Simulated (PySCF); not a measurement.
C8H11 (doublet)

```yaml
atoms:
  - { symbol: C, position_ang: [0.6628, -0.1011, -1.5986] }
  - { symbol: C, position_ang: [1.9089, -0.4594, -1.4470] }
  - { symbol: C, position_ang: [2.3659, -0.1224, -0.0363] }
  - { symbol: C, position_ang: [1.2037, 0.7226, 0.5317] }
  - { symbol: C, position_ang: [-0.0127, 0.4932, -0.4167] }
  - { symbol: C, position_ang: [-1.0312, -0.4559, 0.1760] }
  - { symbol: C, position_ang: [-2.0962, 0.0714, 1.0910] }
  - { symbol: C, position_ang: [-2.4578, -0.4114, -0.2806] }
  - { symbol: H, position_ang: [2.5629, -0.9281, -2.1579] }
  - { symbol: H, position_ang: [3.3078, 0.4272, -0.0451] }
  - { symbol: H, position_ang: [2.5140, -1.0442, 0.5315] }
  - { symbol: H, position_ang: [1.4748, 1.7777, 0.5206] }
  - { symbol: H, position_ang: [0.9536, 0.4432, 1.5538] }
  - { symbol: H, position_ang: [-0.5057, 1.4378, -0.6606] }
  - { symbol: H, position_ang: [-0.6190, -1.4312, 0.4075] }
  - { symbol: H, position_ang: [-2.3894, -0.5268, 1.9405] }
  - { symbol: H, position_ang: [-2.1240, 1.1344, 1.2797] }
  - { symbol: H, position_ang: [-2.7302, 0.3234, -1.0233] }
  - { symbol: H, position_ang: [-2.9982, -1.3412, -0.3738] }
```

Geometry: GFN2-xTB.

Theory: UKS B3LYP, pcH-1 on C H, non-relativistic, mean-field spin-orbit, GIAO in PySCF.

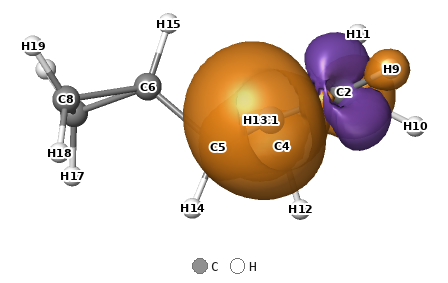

Figure 1. Isosurfaces of the spin density (α minus β) at +0.015 (orange) and −0.015 e/Å³ (purple), seen from one side.

Where is the unpaired spin?

The unpaired spin (1 electron) lies mostly on C1 (about 0.8), in electrons by Hirshfeld's partition.

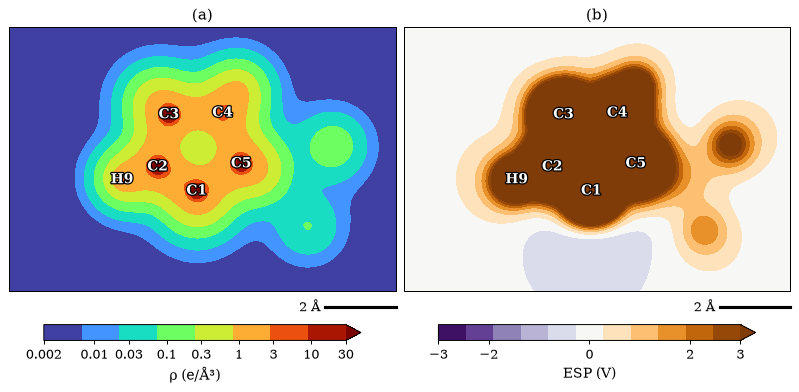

Figure 2. (a) total electron density; (b) molecular electrostatic potential on the plane of atoms C3, C2 and H9.

What does the map show?

- The section cuts through C and H sites.
- C–C (1.31 Å): ρ at the midpoint is about 2.4 e/Å³.
- C–H (1.07 Å): the density is about 2 e/Å³ at the midpoint.
- C–C (1.49 Å): the density is about 1.7 e/Å³ at the midpoint.
- In this plane, outside the dense part of the molecule, the potential is most negative (−0.7 V) near C1.

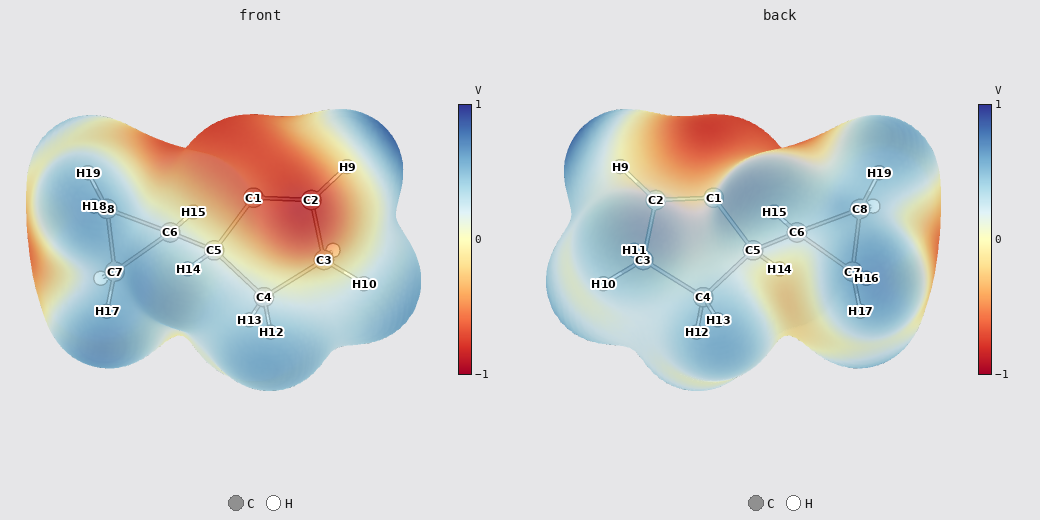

Figure 3. The molecular electrostatic potential painted on the density surface at 0.002 e/bohr³, seen from the front and from behind; red is negative and blue positive.

Which sites attract a positive test charge, and which a negative one?

A positive charge is drawn to the negative regions and a negative charge to the positive ones. The most negative region (about −0.8 V, or −18 kcal/mol for a unit charge) lies over C1 and C2, the most positive (about +0.8 V, or +18 kcal/mol for a unit charge) over H9.

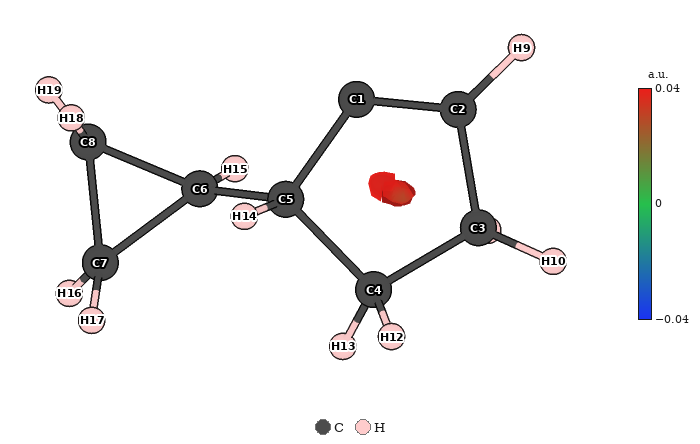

Figure 4. Non-covalent interaction (NCI) plot: the surface where the reduced density gradient is 0.5, for densities under 0.05 a.u., coloured by sign(λ₂)ρ; seen across its widest extent.

Identify the weak interactions.

Inside the ring or cage of C1, C2, C3, C4 and C5: steric crowding (red).

The PySCF run behind this (19 atoms in its input) needed 1.9 min of wall time on one thread of Arm Neoverse V1, with a peak memory of 1 GiB. The host was shared with other jobs, which can slow a run.
